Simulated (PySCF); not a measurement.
NMR shielding calculation, with input and output: C₃HF₅O

C₃HF₅O, SMILES O=CC(F)(F)C(F)(F)F, computed with GIAO PBE0/pcSseg-1 NMR shielding, non-relativistic, gas phase (PySCF 2.14.0).

The run did not end well. The geometry comes from this level: GFN2-xTB.

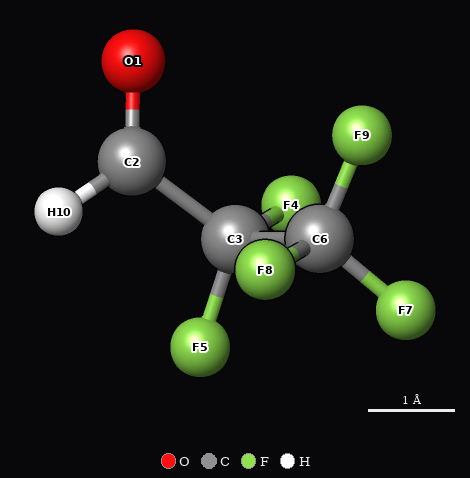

Figure 1. The structure as given in the input (ball-and-stick view, seen at a tilt; atoms are numbered from 1 in the order of the input).

### The input
```
{"job": {"kind": "nmr", "xc": "PBE0", "basis": "pcSseg-1", "pop": false, "scf": {"conv": 0.01, "diis": false, "max_cycle": 60}}, "charge": 0, "multiplicity": 1}
O      2.206779    -0.501360    -0.069781
C      1.348075     0.015285     0.562402
C      0.073151     0.623644    -0.072748
F      0.341304     1.269293    -1.223069
F     -0.484253     1.520777     0.770171
C     -0.970218    -0.497708    -0.357237
F     -2.113678    -0.009984    -0.816635
F     -1.231492    -1.167898     0.768992
F     -0.500057    -1.366328    -1.244868
H      1.339271     0.118933     1.660245
```

The first line tells a small driver script what to run in PySCF; the rest is the geometry in Å.

Run as:
```bash
OMP_NUM_THREADS=1 python <driver script> task.json out
```

### Log
```
final grid: 108224 points
cycle   1  E = -688.2837214002  dE =  1.732e+00  |g| = 1.350e+00  |ddm| = 2.814e+00
cycle   2  E = -687.3789395487  dE =  9.048e-01  |g| = 2.667e+00  |ddm| = 2.416e+00
cycle   3  E = -686.0244361926  dE =  1.355e+00  |g| = 3.893e+00  |ddm| = 3.542e+00
cycle   4  E = -671.4951762715  dE =  1.453e+01  |g| = 7.800e+00  |ddm| = 8.100e+00
cycle   5  E = -625.0137641025  dE =  4.648e+01  |g| = 1.462e+01  |ddm| = 1.602e+01
cycle   6  E = -478.1311251328  dE =  1.469e+02  |g| = 2.750e+01  |ddm| = 2.597e+01
cycle   7  E = -522.1635421390  dE = -4.403e+01  |g| = 2.249e+01  |ddm| = 2.707e+01
cycle   8  E = -340.7548845134  dE =  1.814e+02  |g| = 2.926e+01  |ddm| = 2.831e+01
cycle   9  E = -432.2990478354  dE = -9.154e+01  |g| = 2.478e+01  |ddm| = 2.904e+01
cycle  10  E = -362.6994690183  dE =  6.960e+01  |g| = 2.763e+01  |ddm| = 2.446e+01
[... 40 cycles left out ...]
cycle  51  E = -279.9327645505  dE =  1.049e+02  |g| = 2.611e+01  |ddm| = 2.748e+01
cycle  52  E = -384.8757608438  dE = -1.049e+02  |g| = 2.377e+01  |ddm| = 2.748e+01
cycle  53  E = -279.9327645505  dE =  1.049e+02  |g| = 2.611e+01  |ddm| = 2.748e+01
cycle  54  E = -384.8757608438  dE = -1.049e+02  |g| = 2.377e+01  |ddm| = 2.748e+01
cycle  55  E = -279.9327645505  dE =  1.049e+02  |g| = 2.611e+01  |ddm| = 2.748e+01
cycle  56  E = -384.8757608438  dE = -1.049e+02  |g| = 2.377e+01  |ddm| = 2.748e+01
cycle  57  E = -279.9327645505  dE =  1.049e+02  |g| = 2.611e+01  |ddm| = 2.748e+01
cycle  58  E = -384.8757608438  dE = -1.049e+02  |g| = 2.377e+01  |ddm| = 2.748e+01
cycle  59  E = -279.9327645505  dE =  1.049e+02  |g| = 2.611e+01  |ddm| = 2.748e+01
cycle  60  E = -384.8757608438  dE = -1.049e+02  |g| = 2.377e+01  |ddm| = 2.748e+01
SCF not converged, last energy = -384.8757608438
```

### Outcome

```csv
quantity,value
outcome,not converged
total energy,−384.875761 hartree
HOMO,−108.60 eV
LUMO,−103.94 eV
dipole moment,347.36 D
hardware,"1 CPU thread, shared host"
wall time,34 s
peak memory,0.7 GiB
```

Some settings of this run were drawn to be unusual or wrong. The run did not converge. At least one of its steps failed, so the values that rest on that step are not results.

Hardware used: one thread of Arm Neoverse V1. The machine was shared with other jobs.
